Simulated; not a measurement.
# Tc(0001) / 5.0 Å / 2 layers Al(111) / 5.0 Å / Tc(0001): current against voltage

Aim: the current through Tc(0001) / 5.0 Å / 2 layers Al(111) / 5.0 Å / Tc(0001) against voltage, with the density solved under bias.

Calculated with an electronic-structure code; plane-wave DFT, PBE, PAW files; density and current solved under bias between two reservoirs (Landauer), atoms on ideal sites; PAW set dft+soft_1.

## 1. The starting structure

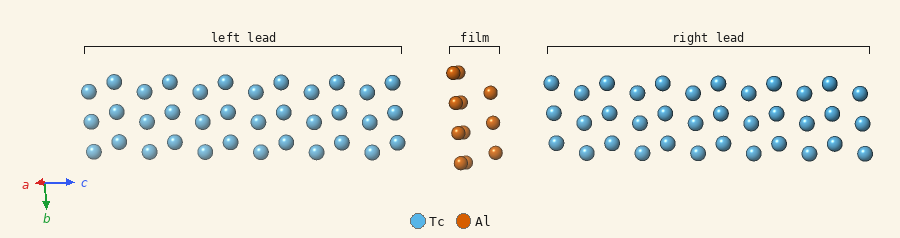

The cell as given, from the side, with the c axis across the page (technetium blue, aluminium orange). 1×3×1 cells are drawn. Some periodic images of atoms are drawn too.

The cell holds 26 atoms: 24 Tc and 2 Al. Its edges and angles: a = 2.740 Å, b = 2.740 Å, c = 74.928 Å, α = 90.0°, β = 90.0°, γ = 120.0°. It derives from Tc and Al. Regions: left lead, 12 atoms (12 Tc); right lead, 12 atoms (12 Tc); film, 2 atoms (2 Al). Vacuum lies along c.

## 2. With a voltage probe of 50 meV

The density is solved on a 8×8 mesh with one point along the slab's normal, since vacuum closes the cell; the transmission takes a finer 16×16 mesh, because tunnelling weighs small parts of the zone. The current is taken at 300 K, and the energy step of 0.036 eV resolves that Fermi function; the density is filled with the wider smearing of 0.1 eV, which the coarser mesh needs. The outer part of each lead acts as a reservoir. The middle film gets a voltage probe: a level width of 0.05 eV and a Fermi level of its own, at which no net current enters it.

input.yaml reads:

```yaml
crystal:
  lattice:
    - [2.74, 0.0, 0.0]
    - [-1.37, 2.3729096064, 0.0]
    - [0.0, 0.0, 74.9284693396]
  atoms:
    - { symbol: Tc, position: [0.3333333333, 0.6666666667, 0.0934224342] }
    - { symbol: Tc, position: [0.6666666667, 0.3333333333, 0.1227704247] }
    - { symbol: Tc, position: [0.3333333333, 0.6666666667, 0.1521184151] }
    - { symbol: Tc, position: [0.6666666667, 0.3333333333, 0.1814664055] }
    - { symbol: Tc, position: [0.3333333333, 0.6666666667, 0.2108143959] }
    - { symbol: Tc, position: [0.6666666667, 0.3333333333, 0.2401623863] }
    - { symbol: Tc, position: [0.3333333333, 0.6666666667, 0.2695103767] }
    - { symbol: Tc, position: [0.6666666667, 0.3333333333, 0.2988583672] }
    - { symbol: Tc, position: [0.3333333333, 0.6666666667, 0.3282063576] }
    - { symbol: Tc, position: [0.6666666667, 0.3333333333, 0.357554348] }
    - { symbol: Tc, position: [0.3333333333, 0.6666666667, 0.3869023384] }
    - { symbol: Tc, position: [0.6666666667, 0.3333333333, 0.4162503288] }
    - { symbol: Al, position: [0.0, 0.0, 0.482980639] }
    - { symbol: Al, position: [0.3333333333, 0.6666666667, 0.517019361] }
    - { symbol: Tc, position: [0.6666666667, 0.3333333333, 0.5837496712] }
    - { symbol: Tc, position: [0.3333333333, 0.6666666667, 0.6130976616] }
    - { symbol: Tc, position: [0.6666666667, 0.3333333333, 0.642445652] }
    - { symbol: Tc, position: [0.3333333333, 0.6666666667, 0.6717936424] }
    - { symbol: Tc, position: [0.6666666667, 0.3333333333, 0.7011416328] }
    - { symbol: Tc, position: [0.3333333333, 0.6666666667, 0.7304896233] }
    - { symbol: Tc, position: [0.6666666667, 0.3333333333, 0.7598376137] }
    - { symbol: Tc, position: [0.3333333333, 0.6666666667, 0.7891856041] }
    - { symbol: Tc, position: [0.6666666667, 0.3333333333, 0.8185335945] }
    - { symbol: Tc, position: [0.3333333333, 0.6666666667, 0.8478815849] }
    - { symbol: Tc, position: [0.6666666667, 0.3333333333, 0.8772295753] }
    - { symbol: Tc, position: [0.3333333333, 0.6666666667, 0.9065775658] }
kpoints:
  mp_grid: { grid: [8, 8, 1] }
hamiltonian:
  xc: pbe
  pseudopotentials: { kind: paw, paw: { Al: "soft_1/Al.paw" } }
scf:
  occupations: { method: fermi_dirac, width: 0.1 }
  max_iter: 80
output:
  current_voltage:
    leads: [[5, 7], [19, 21]]
    bias: [0.5]
    kmesh: [16, 16]
    de: 0.036
    electrode_ends: [11, 14]
    voltage_probe: { sites: [12, 13], broadening: 0.05 }
  write_potential: true
  write_density: true
  volumetric_format: npy
```

The run is started by

```
$ dft run input.yaml --threads 8 --pin off --max-ram 15360MiB --backend cpu --events-out ev --progress --plain --runs-dir out
```

Numbers of over 12 decimals in the logs are rounded to 6 here.

Output:

```text
Engine: dft, aarch64-unknown-linux-gnu
Pseudopotentials: kind: paw
Pseudopotential: Tc, paw, valence charge 15, recommended cutoff 500 eV (normal), Tc.paw
Pseudopotential: Al, paw, valence charge 3, recommended cutoff 420 eV (normal), soft_1/Al.paw
Functional definition: PBE
  parameter kappa = 0.804
  parameter beta = 0.066725
  exchange = pbe_x(kappa = kappa, mu = beta*pi^2/3)
  correlation = pbe_c(beta = beta)
Crystal: 26 atoms, lattice volume = 487.168 Å³
Basis set: ecut = 500 eV, 12033 PW (Γ)
Bands: 220, of which v1, the nominal top of the filled ones, is band 183 counted from 1 (182 counted from 0)
Symmetry: 6 space group operations
Space group: P3m1 (ITA 156), of the structure as read, at distance tolerance 7.9e-5 Å
k-points: 10 of 64 (time reversal used)
Non-local potential: Tc, projectors of the file, l = 0: 3, l = 1: 3, l = 2: 2, l = 3: 2
Non-local potential: Al, projectors of the file, l = 0: 2, l = 1: 2, l = 2: 1
PAW form: soft (Blöchl's): semilocal exchange-correlation on the pseudo side does not see the compensation charge
PAW one-centre angular grid: Tc, 590 points (default); XC on 64 Gauss nodes
PAW one-centre angular grid: Al, 110 points (default); XC on 64 Gauss nodes
Initial wavefunctions: pseudopotential atomic-orbital guess
Functional: x = pbe(κ = 0.804, μ = 0.219515), c = pbe(β = 0.066725)
SCF iter   1: F=—  HF=-130636.642319 eV  |F-HF|=—  |Δ(HF+E_count)|=         —  Δρ=5.57e-2  dr2=1.16e3  ethr=3.10e-3  ⟨swp⟩=7.3  Hψ=8690  notcnv=0
preconditioner: auto → LDOS  [metal: Δε(μ)=0.011 eV  Ē_g=4.652 eV  σ=0.100 eV  W_gap=0.03  n_scr=62 (ndim 8)  ℏωp=22.2 eV  f_vac=0.182  D(μ)=20.77/eV (n_scr^D=192)  β→1.0]
SCF iter   2: F=—  HF=-130628.010056 eV  |F-HF|=—  |Δ(HF+E_count)|=    8.63e0  Δρ=4.28e-2  dr2=2.21e2  ethr=3.10e-3  ⟨swp⟩=3.6  Hψ=5270  notcnv=0  defer=30
SCF iter   3: F=—  HF=-130624.156287 eV  |F-HF|=—  |Δ(HF+E_count)|=    3.85e0  Δρ=9.66e-3  dr2=5.77e1  ethr=3.10e-3  ⟨swp⟩=3.3  Hψ=4032  notcnv=0  defer=8
SCF iter   4: F=—  HF=-130624.018616 eV  |F-HF|=—  |Δ(HF+E_count)|=   1.38e-1  Δρ=8.01e-3  dr2=5.39e0  ethr=3.10e-3  ⟨swp⟩=2.7  Hψ=3091  notcnv=0  defer=8
SCF iter   5: F=—  HF=-130623.915400 eV  |F-HF|=—  |Δ(HF+E_count)|=   1.03e-1  Δρ=3.40e-3  dr2=2.73e0  ethr=1.47e-3  ⟨swp⟩=1.7  Hψ=2925  notcnv=0  defer=8
SCF iter   6: F=—  HF=-130623.875199 eV  |F-HF|=—  |Δ(HF+E_count)|=   4.02e-2  Δρ=1.22e-3  dr2=7.59e-1  ethr=7.47e-4  ⟨swp⟩=2.1  Hψ=2725  notcnv=0  defer=11
SCF iter   7: F=—  HF=-130623.865442 eV  |F-HF|=—  |Δ(HF+E_count)|=   9.76e-3  Δρ=3.45e-4  dr2=2.18e-2  ethr=2.07e-4  ⟨swp⟩=2.2  Hψ=3209  notcnv=0  defer=7
SCF iter   8: F=—  HF=-130623.864329 eV  |F-HF|=—  |Δ(HF+E_count)|=   1.11e-3  Δρ=1.08e-4  dr2=4.72e-3  ethr=5.95e-6  ⟨swp⟩=2.5  Hψ=3020  notcnv=0  defer=7
SCF iter   9: F=—  HF=-130623.864278 eV  |F-HF|=—  |Δ(HF+E_count)|=   5.09e-5  Δρ=2.93e-5  dr2=1.63e-4  ethr=1.29e-6  ⟨swp⟩=1.8  Hψ=2603  notcnv=0  defer=7
SCF iter  10: F=—  HF=-130623.864247 eV  |F-HF|=—  |Δ(HF+E_count)|=   3.11e-5  Δρ=1.00e-5  dr2=6.92e-5  ethr=4.46e-8  ⟨swp⟩=2.1  Hψ=3071  notcnv=0  defer=7
SCF iter  11: F=—  HF=-130623.866268 eV  |F-HF|=—  |Δ(HF+E_count)|=   2.02e-3  Δρ=3.13e-6  dr2=1.03e-5  ethr=1.89e-8  ⟨swp⟩=1.3  Hψ=2241  notcnv=0  defer=7
SCF iter  12: F=—  HF=-130623.866268 eV  |F-HF|=—  |Δ(HF+E_count)|=   1.17e-7  Δρ=9.92e-7  dr2=3.66e-7  ethr=2.81e-9  ⟨swp⟩=2.0  Hψ=2934  notcnv=0  defer=7
SCF iter  13: F=-130623.866268 eV  HF=-130623.866268 eV  |F-HF|=3.36e-8  |Δ(HF+E_count)|=   1.54e-8  Δρ=3.85e-7  dr2=3.40e-8  ethr=2.73e-11  ⟨swp⟩=7.6  Hψ=5908  notcnv=0
SCF 1 converged in 13 iterations: F = -130623.866268 eV  dr2 = 3.40e-8
  greatest PAW one-centre occupation: 0.990 electrons in one spin orbital (limit 2), on the Tc atom at site 17 (counted from 0), in its partial waves of l = 0
bias +0 V, iteration  1: dr2 2.94e-1 eV, mean Fermi level 15.3307 eV
bias +0 V, iteration  2: dr2 2.77e-3 eV, mean Fermi level 15.3322 eV
bias +0 V, iteration  3: dr2 1.06e-4 eV, mean Fermi level 15.3325 eV
bias +0 V, iteration  4: dr2 4.78e-6 eV, mean Fermi level 15.3325 eV
bias +0 V, iteration  5: dr2 1.57e-7 eV, mean Fermi level 15.3325 eV
bias +0 V, iteration  6: dr2 1.44e-8 eV, mean Fermi level 15.3325 eV
transmission: 162 of 1620 steps passed
transmission: 324 of 1620 steps passed
[...]
transmission: 1620 of 1620 steps passed
bias +0.5 V, iteration  1: dr2 1.18e3 eV, mean Fermi level 15.3373 eV
bias +0.5 V, iteration  2: dr2 2.66e1 eV, mean Fermi level 15.3299 eV
bias +0.5 V, iteration  3: dr2 1.25e0 eV, mean Fermi level 15.3322 eV
bias +0.5 V, iteration  4: dr2 1.24e-2 eV, mean Fermi level 15.3330 eV
bias +0.5 V, iteration  5: dr2 7.34e-5 eV, mean Fermi level 15.3330 eV
bias +0.5 V, iteration  6: dr2 6.03e-6 eV, mean Fermi level 15.3330 eV
bias +0.5 V, iteration  7: dr2 1.51e-6 eV, mean Fermi level 15.3330 eV
bias +0.5 V, iteration  8: dr2 7.08e-8 eV, mean Fermi level 15.3330 eV
transmission: 162 of 1620 steps passed
transmission: 324 of 1620 steps passed
[...]
transmission: 1620 of 1620 steps passed
bias +0.5 V, iteration  1: dr2 4.24e-1 eV, mean Fermi level 15.3303 eV
bias +0.5 V, iteration  2: dr2 1.15e-1 eV, mean Fermi level 15.3260 eV
bias +0.5 V, iteration  3: dr2 9.05e-3 eV, mean Fermi level 15.3225 eV
bias +0.5 V, iteration  4: dr2 2.20e-5 eV, mean Fermi level 15.3231 eV
bias +0.5 V, iteration  5: dr2 8.42e-5 eV, mean Fermi level 15.3232 eV
bias +0.5 V, iteration  6: dr2 9.33e-6 eV, mean Fermi level 15.3231 eV
bias +0.5 V, iteration  7: dr2 2.76e-7 eV, mean Fermi level 15.3231 eV
bias +0.5 V, iteration  8: dr2 3.04e-7 eV, mean Fermi level 15.3231 eV
bias +0.5 V, iteration  9: dr2 1.18e-7 eV, mean Fermi level 15.3231 eV
bias +0.5 V, iteration 10: dr2 9.67e-10 eV, mean Fermi level 15.3231 eV
transmission: 162 of 1620 steps passed
transmission: 324 of 1620 steps passed
[...]
transmission: 1620 of 1620 steps passed
bias +0.5 V, iteration  1: dr2 5.74e-2 eV, mean Fermi level 15.3241 eV
bias +0.5 V, iteration  2: dr2 1.01e-2 eV, mean Fermi level 15.3250 eV
bias +0.5 V, iteration  3: dr2 4.97e-4 eV, mean Fermi level 15.3255 eV
bias +0.5 V, iteration  4: dr2 2.09e-5 eV, mean Fermi level 15.3256 eV
bias +0.5 V, iteration  5: dr2 3.13e-8 eV, mean Fermi level 15.3256 eV
transmission: 162 of 1620 steps passed
transmission: 324 of 1620 steps passed
[...]
transmission: 1620 of 1620 steps passed
bias +0.5 V, iteration  1: dr2 5.52e-4 eV, mean Fermi level 15.3255 eV
bias +0.5 V, iteration  2: dr2 1.20e-4 eV, mean Fermi level 15.3254 eV
bias +0.5 V, iteration  3: dr2 5.26e-7 eV, mean Fermi level 15.3253 eV
bias +0.5 V, iteration  4: dr2 2.55e-8 eV, mean Fermi level 15.3253 eV
transmission: 162 of 1620 steps passed
transmission: 324 of 1620 steps passed
[...]
transmission: 1620 of 1620 steps passed
WARN: The output density's exchange-correlation potential varies sharply where the density is thin. Do not read a vacuum level from v_tot or v_xc, or from such a field of the output density. On a cell that repeats whose density bears no net charge and no dipole along the vacuum's axis use v_es (v_loc + v_h of the components); under efield.dipole_correction with no amplitude use v_es + v_field, which holds any externa [...]
SCF converged after 13 iterations
Free energy (F): -130623.866268 eV
Harris-Foulkes:  -130623.866268 eV  (|F-HF|=3.36e-8)
Internal energy: -130623.043195 eV  (E = F + TS)
E sigma→0 (E₀):  -130623.454731 eV
Entropy (-TS):   -0.823073 eV (-31.657 meV/atom)
Fermi energy:    15.325181 eV
--- Per-component energies (eV) ---
  E_band       = -3631.352041
  E_kinetic    = 15005.773681
  E_local      = -502717.325461  (includes V_loc(G=0)·N_el)
  E_nonlocal   = 6886.127243
  E_hartree    = 243609.014617
  E_xc         = -5817.507545
  E_vxc        = -7129.462546  (∫ρ·V_xc dr)
  E_paw        = -79617.144287  (= ΣΔE_a)
  E_vpaw       = -2894.532735  (= ΣTr[D̂ρ^β])
  E_aug_tail   = -0.000712  (compensation charges beyond the density's cutoff)
  E_ewald      = 192028.019270
  E_smearing   = -0.823073  (= −TS)
  E_closure    = 0.000000  (closes the sum)
  Σ components = -130623.866268   (vs F -130623.866268, Δ=0.00e0)
--- Band table (eV; the first three rows and the last of 10) ---
  k-point 0: bands = [... 179 lower, 14.3246, 14.3246, 14.3246, 14.3246, 14.4301, 14.4301, 14.4301, 14.4301, ... 33 higher]
  k-point 1: bands = [... 179 lower, 14.4746, 14.4746, 14.5128, 14.5129, 14.5789, 14.6043, 14.6097, 14.6097, ... 33 higher]
  k-point 2: bands = [... 179 lower, 14.7880, 14.7882, 14.8842, 14.8842, 15.1227, 15.1227, 15.3603, 15.3603, ... 33 higher]
  k-point 9: bands = [... 179 lower, 15.1520, 15.1844, 15.1849, 15.2845, 15.2847, 15.4600, 15.4602, 15.7841, ... 33 higher]
--- Current–voltage curve ---
  leads      : [5, 7] from 7.00 to 31.19 and [19, 21] from 43.74 to 67.93 Å, reservoirs outside 22.39 and 52.54
  electrodes : end at 31.19 and 43.74 Å
  density    : 377 bands, filled at a thermal energy of 1.000e-1 eV; current at 300 K
  bias (V)   current (A)   every other point   every other energy   edges, levels   drop (V)   electrons moved   misfit (meV)   iterations
        +0      0.0000e0            0.0000e0             0.0000e0        0.0000e0     +0.000            0.00e0           52.5   6
      +0.5     6.8127e-7           4.9433e-7            6.8294e-7       1.6062e-8     +0.493           4.16e-3           54.1   27
  At 0 V the conductance is 3.6719e-6 S, 5.6475e13 S/m².
```

The job ended after 14 min (8 threads of Arm Neoverse V1, shared host; peak memory 8.9 GiB; 82 min of CPU time).

Numbers from this step:

```
free energy                               : -130623.8663 eV
energy at zero smearing                   : -130623.4547 eV
Fermi energy                              : 15.33 eV
conductance at 0 V                        : 5.65e13 S/m²
conductance at 0 V per cell               : 0.04739 G₀
current at 0.5 V                          : 6.81e-7 A
voltage drop at 0.5 V                     : 0.4931 V
cell area                                 : 6.502 Å²
I/V at the lowest positive bias, per cell : 0.01759 G₀
```

Cell area 6.502 Å². Table of current through one cell, I by bias:

```tsv
bias (V)	current through one cell, I (μA)
0.000	0
0.500	0.681
```

Curves for up to five of the biases; the window between the two Fermi levels is ±V/2. Table of transmission per spin, zone mean by energy, zero at the mean Fermi level; read off at these points:

```tsv
energy (eV)	0 V	0.5 V
-0.540	-	0.0185
-0.432	-	0.0155
-0.288	0.0292	0.00740
-0.180	0.0755	0.0222
-0.072	0.0134	0.00924
0.000	0.0422	0.00390
0.036	0.0522	0.0112
0.072	0.0342	0.0175
0.180	0.0114	0.0131
0.288	0.0203	0.0159
0.432	-	0.00725
0.540	-	0.0140
```

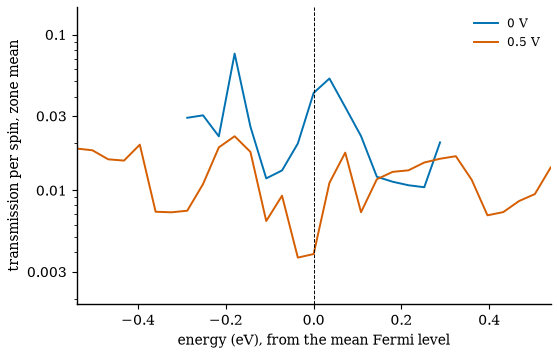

Transmission per spin, zone mean, plotted against energy.

Open channels of the leads at 0 V, zone mean against energy, zero at the Fermi level:

```tsv
energy (eV)	channels left	channels right
-0.288	1.54	1.54
-0.252	1.56	1.56
-0.216	1.61	1.61
-0.180	1.52	1.52
-0.144	1.56	1.56
-0.108	1.52	1.52
-0.072	1.38	1.38
-0.036	1.38	1.38
0.000	1.55	1.55
0.036	1.59	1.59
0.072	1.48	1.48
0.108	1.55	1.55
0.144	1.5	1.5
0.180	1.41	1.41
0.216	1.41	1.41
0.252	1.41	1.41
0.288	1.45	1.45
```

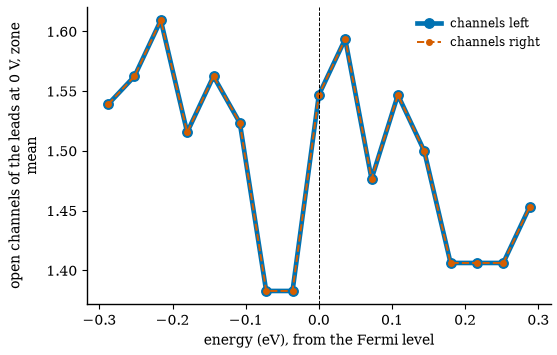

Open channels of the leads at 0 V, zone mean against energy.

The Hartree potential energy less that at 0 V, planar mean, 0.5 V by z:

```tsv
z (Å)	Hartree potential energy less that at 0 V, planar mean, 0.5 V (eV)
0	-0.00757
5	0.228
10	0.243
15	0.242
20	0.241
25	0.239
30	0.237
35	0.0548
40	0.0485
45	-0.247
50	-0.252
55	-0.254
60	-0.257
65	-0.257
70	-0.238
```

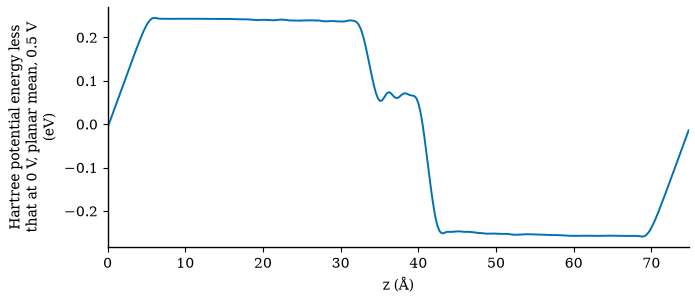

Hartree potential energy less that at 0 V, planar mean, 0.5 V against z.

The biased cycles converged, and the potential of a lead differs from one period to the next by at most 54 meV, more than the few hundredths of an eV wanted.

By hand: at 0.5 V the transmission averages 0.0120 per spin between −V/2 and V/2, so I ≈ G0 T V = 7.748×10⁻⁵ S × 0.0120 × 0.5 V = 4.7e-7 A, against 6.8e-7 A from the program's sum. The listed transmission is the coherent part alone; the rest of the current passes by way of the voltage probe.

(Continued in part 2 of 2.)

[Logs are printed without paths, hosts, clocks, repeated set-up lines and the standing remarks that a program may print on its own settings, such as how far it seeks lower states.]

[Hosts, paths, dates, database ids (printed as entryN), source tags and the programs' standing remarks are cut or masked in the printed files.]
